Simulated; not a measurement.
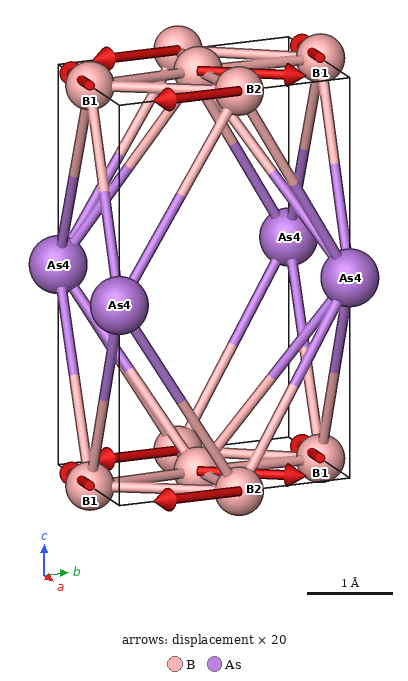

This is a relaxation of crystalline B₃As (a generated structure, set up in P-62m) (coarse preliminary run). The starting structure is drawn; red arrows show the displacements (the part carried along by the change of the cell is left out), magnified 20 times.

A ball-and-stick model of the cell of the calculation, seen slightly off an axis.

These are results of DFT PBE, scalar-relativistic, plane waves, PAW, not measurements. Set-up: plane-wave cutoff 420 eV; k-point mesh 6 × 6 × 4; occupations gaussian; smearing width 0.1 eV; no spin polarisation; cell and atoms relaxed; force threshold 0.04 eV/Å; at most 70 steps.

### Which element moves most?

Boron: up to 0.068 Å, against 0.000 Å for arsenic.

### What did the optimiser do to the structure, and how much energy did it gain?

Over 5 accepted moves (7 points after the start) the energy falls by 307 meV per atom. Largest force component: 0.48 eV/Å at the start, 0.00093 eV/Å at the end. The pressure goes from −22.77 to −0.16 GPa. The line search rejected the trial step at point 4 of the run, counted from 0. The SCF was repeated once at an unchanged geometry on a basis and grid sized afresh for the cell, which shifted the energy by 1.4 meV per atom at most. The largest moves relative to the cell, 0.068 Å, are those of B atoms. As stays in place. The drawn cell changes as follows: a = b 3.646 → 3.429 Å (−5.9 %), c 4.790 → 4.008 Å (−16.3 %); the volume changes by −26.0 %. Some distances before and after: As–B 3.054 → 2.638 Å, As–B 2.966 → 2.637 Å, B–B 1.827 → 1.715 Å. Among the angles between lasting bonds that change: B–B–B 127.9° → 120.0°, B–B–B 112.1° → 120.0°, B–B–B 172.1° → 180.0°. The space group (tolerance 0.01 Å) goes from P-62m (No. 189) to P6/mmm (No. 191). The run took 34 s on 1 thread of Intel(R) Xeon(R) Processor @ 2.50GHz (Skylake/Cascade Lake), on a shared host, peak memory 0.35 GiB.
